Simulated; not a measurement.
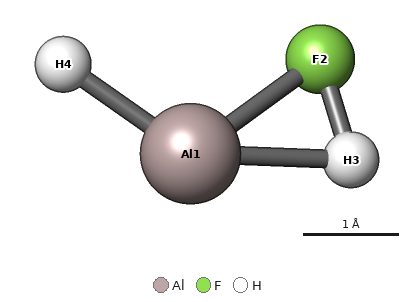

Fig. 1: The starting structure (ball-and-stick view, seen at an oblique angle; atoms are numbered from 1 in the order of the input). Sticks mark near contacts.

# AlH2F: molecular dynamics (part 1 of 3)

AlH2F, computed with RKS PBE/6-31G*.

It belongs to a series of runs on one base structure; here: dynamics from the highest image of the converged band. Figures and captions count atoms from 1; the log counts them from 0 in places.

**The input**
```yaml
crystal:
  periodic: [false, false, false]
  atoms:
    - { symbol: Al, position_ang: [0.242168, 0.0, -0.488237] }
    - { symbol: F, position_ang: [0.988047, 0.0, 1.311204] }
    - { symbol: H, position_ang: [1.770175, 0.0, 0.435905] }
    - { symbol: H, position_ang: [-1.388291, 0.0, -0.32807] }
basis:
  gaussian: { orbitals: "6-31G*" }
hamiltonian:
  xc: pbe
md:
  timestep: 0.5
  n_steps: 200
  ensemble: nve
  temperature: 100.0
  initial_velocities: maxwell_boltzmann
  seed: 8850
```

Run on 1 thread of Arm Neoverse V2, 24 GiB of memory available, shared host.

Command:
```bash
dft run input.yaml --threads 1 --pin off --max-ram 2048MiB --backend cpu --events-out ev --progress --plain --runs-dir out
```

**The program's output**
```
Engine: dft, aarch64-unknown-linux-gnu
Functional definition: PBE
  parameter kappa = 0.804
  parameter beta = 0.06672455060314922
  exchange = pbe_x(kappa = kappa, mu = beta*pi^2/3)
  correlation = pbe_c(beta = beta)
424 factors; their error is unknown
mean field evaluation 1: about -9336.0826 eV, gradient 2.8e1 eV
mean field evaluation 2: about -9323.8057 eV, gradient 8.9e1 eV
mean field evaluation 4: about -9337.3900 eV, gradient 6.8e0 eV
mean field evaluation 8: about -9337.5804 eV, gradient 7.8e-2 eV
mean field -9337.58037636 eV, -343.1497495921 hartree, gradient 3.9e-5 eV, S^2 0.000000; 0 other end points of the search recorded, 0 dependent functions left out
the calculation of the forces begins
reference -9337.58041415 eV, -343.1497509807 hartree; 12, 12 occupied and 26, 26 virtual orbitals, 424 factors
md step     0: t =     0.00 fs  T =   100.0 K  F+E_penalty+E_count = -9337.58037636 eV  E_kin = 0.025852 eV  conserved = -9337.55452436 eV  (25 SCF iters)
these checks for a lower state are left out or cut short: starts, cluster_reference, orbital_swaps, neighbouring_geometries, increment
424 factors; their error is unknown
mean field evaluation 16: about -9337.5932 eV, gradient 2.2e-1 eV
mean field -9337.58005991 eV, -343.1497379627 hartree, gradient 2.2e-5 eV, S^2 0.000000; 0 other end points of the search recorded, 0 dependent functions left out
the calculation of the forces begins
reference -9337.58009771 eV, -343.1497393518 hartree; 12, 12 occupied and 26, 26 virtual orbitals, 424 factors
md step     1: t =     0.50 fs  T =    98.8 K  F+E_penalty+E_count = -9337.58005991 eV  E_kin = 0.025538 eV  conserved = -9337.55452185 eV  (26 SCF iters)
[... from here on the SCF iterations and repeated set-up lines of each step are left out, up to the last step ...]
md step     2: t =     1.00 fs  T =    95.2 K  F+E_penalty+E_count = -9337.57912390 eV  E_kin = 0.024608 eV  conserved = -9337.55451599 eV  (27 SCF iters)
md step     3: t =     1.50 fs  T =    89.6 K  F+E_penalty+E_count = -9337.57766111 eV  E_kin = 0.023154 eV  conserved = -9337.55450718 eV  (26 SCF iters)
md step     4: t =     2.00 fs  T =    82.4 K  F+E_penalty+E_count = -9337.57580981 eV  E_kin = 0.021313 eV  conserved = -9337.55449633 eV  (22 SCF iters)
md step     5: t =     2.50 fs  T =    74.5 K  F+E_penalty+E_count = -9337.57373919 eV  E_kin = 0.019254 eV  conserved = -9337.55448474 eV  (21 SCF iters)
md step     6: t =     3.00 fs  T =    66.4 K  F+E_penalty+E_count = -9337.57163281 eV  E_kin = 0.017160 eV  conserved = -9337.55447325 eV  (22 SCF iters)
md step     7: t =     3.50 fs  T =    58.8 K  F+E_penalty+E_count = -9337.56967333 eV  E_kin = 0.015211 eV  conserved = -9337.55446278 eV  (22 SCF iters)
md step     8: t =     4.00 fs  T =    52.5 K  F+E_penalty+E_count = -9337.56802776 eV  E_kin = 0.013574 eV  conserved = -9337.55445407 eV  (22 SCF iters)
md step     9: t =     4.50 fs  T =    47.9 K  F+E_penalty+E_count = -9337.56683510 eV  E_kin = 0.012387 eV  conserved = -9337.55444775 eV  (22 SCF iters)
md step    10: t =     5.00 fs  T =    45.5 K  F+E_penalty+E_count = -9337.56619654 eV  E_kin = 0.011752 eV  conserved = -9337.55444420 eV  (22 SCF iters)
md step    11: t =     5.50 fs  T =    45.4 K  F+E_penalty+E_count = -9337.56616882 eV  E_kin = 0.011725 eV  conserved = -9337.55444366 eV  (22 SCF iters)
md step    12: t =     6.00 fs  T =    47.6 K  F+E_penalty+E_count = -9337.56676082 eV  E_kin = 0.012315 eV  conserved = -9337.55444615 eV  (22 SCF iters)
md step    13: t =     6.50 fs  T =    52.1 K  F+E_penalty+E_count = -9337.56793328 eV  E_kin = 0.013482 eV  conserved = -9337.55445149 eV  (21 SCF iters)
md step    14: t =     7.00 fs  T =    58.6 K  F+E_penalty+E_count = -9337.56960176 eV  E_kin = 0.015142 eV  conserved = -9337.55445935 eV  (27 SCF iters)
md step    15: t =     7.50 fs  T =    66.4 K  F+E_penalty+E_count = -9337.57164259 eV  E_kin = 0.017173 eV  conserved = -9337.55446922 eV  (27 SCF iters)
md step    16: t =     8.00 fs  T =    75.1 K  F+E_penalty+E_count = -9337.57390140 eV  E_kin = 0.019421 eV  conserved = -9337.55448030 eV  (27 SCF iters)
md step    17: t =     8.50 fs  T =    84.0 K  F+E_penalty+E_count = -9337.57620488 eV  E_kin = 0.021713 eV  conserved = -9337.55449208 eV  (26 SCF iters)
md step    18: t =     9.00 fs  T =    92.3 K  F+E_penalty+E_count = -9337.57837321 eV  E_kin = 0.023870 eV  conserved = -9337.55450354 eV  (26 SCF iters)
md step    19: t =     9.50 fs  T =    99.5 K  F+E_penalty+E_count = -9337.58023547 eV  E_kin = 0.025722 eV  conserved = -9337.55451373 eV  (27 SCF iters)
md step    20: t =    10.00 fs  T =   104.9 K  F+E_penalty+E_count = -9337.58164537 eV  E_kin = 0.027123 eV  conserved = -9337.55452188 eV  (24 SCF iters)
md step    21: t =    10.50 fs  T =   108.2 K  F+E_penalty+E_count = -9337.58249635 eV  E_kin = 0.027970 eV  conserved = -9337.55452671 eV  (25 SCF iters)
md step    22: t =    11.00 fs  T =   109.1 K  F+E_penalty+E_count = -9337.58273721 eV  E_kin = 0.028210 eV  conserved = -9337.55452733 eV  (25 SCF iters)
md step    23: t =    11.50 fs  T =   107.8 K  F+E_penalty+E_count = -9337.58238538 eV  E_kin = 0.027862 eV  conserved = -9337.55452361 eV  (26 SCF iters)
md step    24: t =    12.00 fs  T =   104.5 K  F+E_penalty+E_count = -9337.58153492 eV  E_kin = 0.027020 eV  conserved = -9337.55451495 eV  (25 SCF iters)
md step    25: t =    12.50 fs  T =   100.0 K  F+E_penalty+E_count = -9337.58036162 eV  E_kin = 0.025860 eV  conserved = -9337.55450143 eV  (25 SCF iters)
md step    26: t =    13.00 fs  T =    95.3 K  F+E_penalty+E_count = -9337.57911924 eV  E_kin = 0.024635 eV  conserved = -9337.55448375 eV  (25 SCF iters)
md step    27: t =    13.50 fs  T =    91.5 K  F+E_penalty+E_count = -9337.57812562 eV  E_kin = 0.023662 eV  conserved = -9337.55446344 eV  (26 SCF iters)
md step    28: t =    14.00 fs  T =    90.1 K  F+E_penalty+E_count = -9337.57773556 eV  E_kin = 0.023293 eV  conserved = -9337.55444296 eV  (26 SCF iters)
md step    29: t =    14.50 fs  T =    92.3 K  F+E_penalty+E_count = -9337.57829885 eV  E_kin = 0.023873 eV  conserved = -9337.55442567 eV  (26 SCF iters)
md step    30: t =    15.00 fs  T =    99.4 K  F+E_penalty+E_count = -9337.58010546 eV  E_kin = 0.025690 eV  conserved = -9337.55441531 eV  (27 SCF iters)
md step    31: t =    15.50 fs  T =   111.8 K  F+E_penalty+E_count = -9337.58332550 eV  E_kin = 0.028910 eV  conserved = -9337.55441552 eV  (27 SCF iters)
md step    32: t =    16.00 fs  T =   129.7 K  F+E_penalty+E_count = -9337.58795603 eV  E_kin = 0.033528 eV  conserved = -9337.55442804 eV  (27 SCF iters)
md step    33: t =    16.50 fs  T =   152.2 K  F+E_penalty+E_count = -9337.59379413 eV  E_kin = 0.039342 eV  conserved = -9337.55445253 eV  (27 SCF iters)
md step    34: t =    17.00 fs  T =   177.8 K  F+E_penalty+E_count = -9337.60044744 eV  E_kin = 0.045962 eV  conserved = -9337.55448544 eV  (27 SCF iters)
md step    35: t =    17.50 fs  T =   204.5 K  F+E_penalty+E_count = -9337.60739014 eV  E_kin = 0.052869 eV  conserved = -9337.55452120 eV  (27 SCF iters)
md step    36: t =    18.00 fs  T =   230.2 K  F+E_penalty+E_count = -9337.61405316 eV  E_kin = 0.059500 eV  conserved = -9337.55455307 eV  (27 SCF iters)
md step    37: t =    18.50 fs  T =   252.8 K  F+E_penalty+E_count = -9337.61992989 eV  E_kin = 0.065355 eV  conserved = -9337.55457501 eV  (27 SCF iters)
md step    38: t =    19.00 fs  T =   271.1 K  F+E_penalty+E_count = -9337.62467086 eV  E_kin = 0.070088 eV  conserved = -9337.55458307 eV  (27 SCF iters)
md step    39: t =    19.50 fs  T =   284.6 K  F+E_penalty+E_count = -9337.62814645 eV  E_kin = 0.073570 eV  conserved = -9337.55457596 eV  (25 SCF iters)
md step    40: t =    20.00 fs  T =   293.6 K  F+E_penalty+E_count = -9337.63046641 eV  E_kin = 0.075911 eV  conserved = -9337.55455545 eV  (27 SCF iters)
md step    41: t =    20.50 fs  T =   299.5 K  F+E_penalty+E_count = -9337.63195504 eV  E_kin = 0.077430 eV  conserved = -9337.55452520 eV  (27 SCF iters)
md step    42: t =    21.00 fs  T =   304.0 K  F+E_penalty+E_count = -9337.63309182 eV  E_kin = 0.078601 eV  conserved = -9337.55449048 eV  (27 SCF iters)
md step    43: t =    21.50 fs  T =   309.3 K  F+E_penalty+E_count = -9337.63442730 eV  E_kin = 0.079970 eV  conserved = -9337.55445734 eV  (26 SCF iters)
md step    44: t =    22.00 fs  T =   317.4 K  F+E_penalty+E_count = -9337.63648656 eV  E_kin = 0.082054 eV  conserved = -9337.55443207 eV  (26 SCF iters)
md step    45: t =    22.50 fs  T =   329.8 K  F+E_penalty+E_count = -9337.63966908 eV  E_kin = 0.085248 eV  conserved = -9337.55442067 eV  (25 SCF iters)
md step    46: t =    23.00 fs  T =   347.1 K  F+E_penalty+E_count = -9337.64415454 eV  E_kin = 0.089726 eV  conserved = -9337.55442834 eV  (25 SCF iters)
md step    47: t =    23.50 fs  T =   368.9 K  F+E_penalty+E_count = -9337.64982566 eV  E_kin = 0.095368 eV  conserved = -9337.55445808 eV  (26 SCF iters)
md step    48: t =    24.00 fs  T =   393.5 K  F+E_penalty+E_count = -9337.65622797 eV  E_kin = 0.101719 eV  conserved = -9337.55450900 eV  (26 SCF iters)
md step    49: t =    24.50 fs  T =   417.8 K  F+E_penalty+E_count = -9337.66259442 eV  E_kin = 0.108021 eV  conserved = -9337.55457365 eV  (26 SCF iters)
md step    50: t =    25.00 fs  T =   438.4 K  F+E_penalty+E_count = -9337.66797083 eV  E_kin = 0.113334 eV  conserved = -9337.55463658 eV  (26 SCF iters)
md step    51: t =    25.50 fs  T =   451.8 K  F+E_penalty+E_count = -9337.67146311 eV  E_kin = 0.116788 eV  conserved = -9337.55467503 eV  (26 SCF iters)
md step    52: t =    26.00 fs  T =   456.1 K  F+E_penalty+E_count = -9337.67258319 eV  E_kin = 0.117917 eV  conserved = -9337.55466604 eV  (25 SCF iters)
md step    53: t =    26.50 fs  T =   452.5 K  F+E_penalty+E_count = -9337.67158155 eV  E_kin = 0.116982 eV  conserved = -9337.55459977 eV  (25 SCF iters)
md step    54: t =    27.00 fs  T =   445.1 K  F+E_penalty+E_count = -9337.66956696 eV  E_kin = 0.115074 eV  conserved = -9337.55449324 eV  (26 SCF iters)
md step    55: t =    27.50 fs  T =   440.3 K  F+E_penalty+E_count = -9337.66822052 eV  E_kin = 0.113829 eV  conserved = -9337.55439201 eV  (25 SCF iters)
md step    56: t =    28.00 fs  T =   443.9 K  F+E_penalty+E_count = -9337.66909769 eV  E_kin = 0.114748 eV  conserved = -9337.55435007 eV  (25 SCF iters)
md step    57: t =    28.50 fs  T =   458.1 K  F+E_penalty+E_count = -9337.67282749 eV  E_kin = 0.118432 eV  conserved = -9337.55439582 eV  (25 SCF iters)
md step    58: t =    29.00 fs  T =   480.4 K  F+E_penalty+E_count = -9337.67870345 eV  E_kin = 0.124193 eV  conserved = -9337.55451054 eV  (25 SCF iters)
md step    59: t =    29.50 fs  T =   504.2 K  F+E_penalty+E_count = -9337.68497263 eV  E_kin = 0.130334 eV  conserved = -9337.55463910 eV  (24 SCF iters)
md step    60: t =    30.00 fs  T =   522.0 K  F+E_penalty+E_count = -9337.68966628 eV  E_kin = 0.134943 eV  conserved = -9337.55472373 eV  (25 SCF iters)
md step    61: t =    30.50 fs  T =   528.9 K  F+E_penalty+E_count = -9337.69147760 eV  E_kin = 0.136744 eV  conserved = -9337.55473407 eV  (26 SCF iters)
md step    62: t =    31.00 fs  T =   524.4 K  F+E_penalty+E_count = -9337.69024065 eV  E_kin = 0.135566 eV  conserved = -9337.55467447 eV  (26 SCF iters)
md step    63: t =    31.50 fs  T =   511.8 K  F+E_penalty+E_count = -9337.68688191 eV  E_kin = 0.132309 eV  conserved = -9337.55457313 eV  (25 SCF iters)
md step    64: t =    32.00 fs  T =   497.2 K  F+E_penalty+E_count = -9337.68299372 eV  E_kin = 0.128528 eV  conserved = -9337.55446602 eV  (26 SCF iters)
md step    65: t =    32.50 fs  T =   486.9 K  F+E_penalty+E_count = -9337.68027008 eV  E_kin = 0.125885 eV  conserved = -9337.55438528 eV  (26 SCF iters)
md step    66: t =    33.00 fs  T =   486.0 K  F+E_penalty+E_count = -9337.67999069 eV  E_kin = 0.125637 eV  conserved = -9337.55435366 eV  (25 SCF iters)
md step    67: t =    33.50 fs  T =   496.2 K  F+E_penalty+E_count = -9337.68265144 eV  E_kin = 0.128269 eV  conserved = -9337.55438280 eV  (26 SCF iters)
md step    68: t =    34.00 fs  T =   515.7 K  F+E_penalty+E_count = -9337.68778547 eV  E_kin = 0.133315 eV  conserved = -9337.55447026 eV  (25 SCF iters)
md step    69: t =    34.50 fs  T =   539.3 K  F+E_penalty+E_count = -9337.69401698 eV  E_kin = 0.139421 eV  conserved = -9337.55459633 eV  (25 SCF iters)
md step    70: t =    35.00 fs  T =   559.6 K  F+E_penalty+E_count = -9337.69939561 eV  E_kin = 0.144674 eV  conserved = -9337.55472187 eV  (26 SCF iters)
md step    71: t =    35.50 fs  T =   569.5 K  F+E_penalty+E_count = -9337.70202872 eV  E_kin = 0.147235 eV  conserved = -9337.55479372 eV  (25 SCF iters)
md step    72: t =    36.00 fs  T =   565.3 K  F+E_penalty+E_count = -9337.70090346 eV  E_kin = 0.146138 eV  conserved = -9337.55476541 eV  (25 SCF iters)
md step    73: t =    36.50 fs  T =   549.1 K  F+E_penalty+E_count = -9337.69657144 eV  E_kin = 0.141942 eV  conserved = -9337.55462946 eV  (24 SCF iters)
md step    74: t =    37.00 fs  T =   529.0 K  F+E_penalty+E_count = -9337.69120683 eV  E_kin = 0.136764 eV  conserved = -9337.55444240 eV  (24 SCF iters)
md step    75: t =    37.50 fs  T =   516.0 K  F+E_penalty+E_count = -9337.68770618 eV  E_kin = 0.133398 eV  conserved = -9337.55430791 eV  (24 SCF iters)
md step    76: t =    38.00 fs  T =   517.6 K  F+E_penalty+E_count = -9337.68812040 eV  E_kin = 0.133809 eV  conserved = -9337.55431127 eV  (24 SCF iters)
md step    77: t =    38.50 fs  T =   533.6 K  F+E_penalty+E_count = -9337.69239158 eV  E_kin = 0.137938 eV  conserved = -9337.55445357 eV  (24 SCF iters)
md step    78: t =    39.00 fs  T =   555.8 K  F+E_penalty+E_count = -9337.69834263 eV  E_kin = 0.143693 eV  conserved = -9337.55464937 eV  (25 SCF iters)
md step    79: t =    39.50 fs  T =   573.1 K  F+E_penalty+E_count = -9337.70295090 eV  E_kin = 0.148160 eV  conserved = -9337.55479090 eV  (23 SCF iters)
md step    80: t =    40.00 fs  T =   577.0 K  F+E_penalty+E_count = -9337.70398009 eV  E_kin = 0.149164 eV  conserved = -9337.55481651 eV  (24 SCF iters)
md step    81: t =    40.50 fs  T =   565.6 K  F+E_penalty+E_count = -9337.70095524 eV  E_kin = 0.146224 eV  conserved = -9337.55473170 eV  (24 SCF iters)
md step    82: t =    41.00 fs  T =   543.6 K  F+E_penalty+E_count = -9337.69512738 eV  E_kin = 0.140541 eV  conserved = -9337.55458641 eV  (25 SCF iters)
md step    83: t =    41.50 fs  T =   519.4 K  F+E_penalty+E_count = -9337.68872764 eV  E_kin = 0.134286 eV  conserved = -9337.55444173 eV  (25 SCF iters)
md step    84: t =    42.00 fs  T =   501.6 K  F+E_penalty+E_count = -9337.68401225 eV  E_kin = 0.129665 eV  conserved = -9337.55434727 eV  (24 SCF iters)
md step    85: t =    42.50 fs  T =   495.6 K  F+E_penalty+E_count = -9337.68246474 eV  E_kin = 0.128133 eV  conserved = -9337.55433200 eV  (25 SCF iters)
md step    86: t =    43.00 fs  T =   502.6 K  F+E_penalty+E_count = -9337.68432171 eV  E_kin = 0.129920 eV  conserved = -9337.55440218 eV  (24 SCF iters)
md step    87: t =    43.50 fs  T =   518.1 K  F+E_penalty+E_count = -9337.68847535 eV  E_kin = 0.133936 eV  conserved = -9337.55453970 eV  (25 SCF iters)
md step    88: t =    44.00 fs  T =   534.1 K  F+E_penalty+E_count = -9337.69278090 eV  E_kin = 0.138080 eV  conserved = -9337.55470055 eV  (24 SCF iters)
md step    89: t =    44.50 fs  T =   541.4 K  F+E_penalty+E_count = -9337.69477622 eV  E_kin = 0.139957 eV  conserved = -9337.55481927 eV  (24 SCF iters)
md step    90: t =    45.00 fs  T =   533.4 K  F+E_penalty+E_count = -9337.69271236 eV  E_kin = 0.137882 eV  conserved = -9337.55483011 eV  (25 SCF iters)
md step    91: t =    45.50 fs  T =   510.0 K  F+E_penalty+E_count = -9337.68655001 eV  E_kin = 0.131845 eV  conserved = -9337.55470480 eV  (24 SCF iters)
md step    92: t =    46.00 fs  T =   479.0 K  F+E_penalty+E_count = -9337.67832996 eV  E_kin = 0.123839 eV  conserved = -9337.55449119 eV  (24 SCF iters)
md step    93: t =    46.50 fs  T =   452.9 K  F+E_penalty+E_count = -9337.67138398 eV  E_kin = 0.117076 eV  conserved = -9337.55430777 eV  (24 SCF iters)
md step    94: t =    47.00 fs  T =   441.9 K  F+E_penalty+E_count = -9337.66852419 eV  E_kin = 0.114252 eV  conserved = -9337.55427190 eV  (24 SCF iters)
md step    95: t =    47.50 fs  T =   448.3 K  F+E_penalty+E_count = -9337.67029560 eV  E_kin = 0.115887 eV  conserved = -9337.55440858 eV  (24 SCF iters)
md step    96: t =    48.00 fs  T =   464.1 K  F+E_penalty+E_count = -9337.67460911 eV  E_kin = 0.119980 eV  conserved = -9337.55462897 eV  (25 SCF iters)
md step    97: t =    48.50 fs  T =   476.8 K  F+E_penalty+E_count = -9337.67806099 eV  E_kin = 0.123259 eV  conserved = -9337.55480177 eV  (24 SCF iters)
md step    98: t =    49.00 fs  T =   476.1 K  F+E_penalty+E_count = -9337.67791460 eV  E_kin = 0.123071 eV  conserved = -9337.55484394 eV  (23 SCF iters)
md step    99: t =    49.50 fs  T =   459.0 K  F+E_penalty+E_count = -9337.67340656 eV  E_kin = 0.118651 eV  conserved = -9337.55475511 eV  (24 SCF iters)
md step   100: t =    50.00 fs  T =   430.2 K  F+E_penalty+E_count = -9337.66581561 eV  E_kin = 0.111223 eV  conserved = -9337.55459288 eV  (24 SCF iters)
md step   101: t =    50.50 fs  T =   399.1 K  F+E_penalty+E_count = -9337.65761301 eV  E_kin = 0.103183 eV  conserved = -9337.55443008 eV  (25 SCF iters)
md step   102: t =    51.00 fs  T =   375.2 K  F+E_penalty+E_count = -9337.65132785 eV  E_kin = 0.097002 eV  conserved = -9337.55432535 eV  (25 SCF iters)
md step   103: t =    51.50 fs  T =   364.7 K  F+E_penalty+E_count = -9337.64860286 eV  E_kin = 0.094291 eV  conserved = -9337.55431150 eV  (19 SCF iters)
md step   104: t =    52.00 fs  T =   368.5 K  F+E_penalty+E_count = -9337.64965524 eV  E_kin = 0.095262 eV  conserved = -9337.55439320 eV  (24 SCF iters)
md step   105: t =    52.50 fs  T =   381.6 K  F+E_penalty+E_count = -9337.65320170 eV  E_kin = 0.098656 eV  conserved = -9337.55454612 eV  (24 SCF iters)
md step   106: t =    53.00 fs  T =   395.1 K  F+E_penalty+E_count = -9337.65686262 eV  E_kin = 0.102145 eV  conserved = -9337.55471746 eV  (24 SCF iters)
md step   107: t =    53.50 fs  T =   399.2 K  F+E_penalty+E_count = -9337.65802227 eV  E_kin = 0.103189 eV  conserved = -9337.55483326 eV  (24 SCF iters)
md step   108: t =    54.00 fs  T =   387.5 K  F+E_penalty+E_count = -9337.65499048 eV  E_kin = 0.100166 eV  conserved = -9337.55482459 eV  (24 SCF iters)
```

Cost: the PBE/6-31G* dynamics run behind this (4 atoms in its input) took 1.7 min (wall time) on one thread of Arm Neoverse V2. The machine was shared, and the program was a development build.
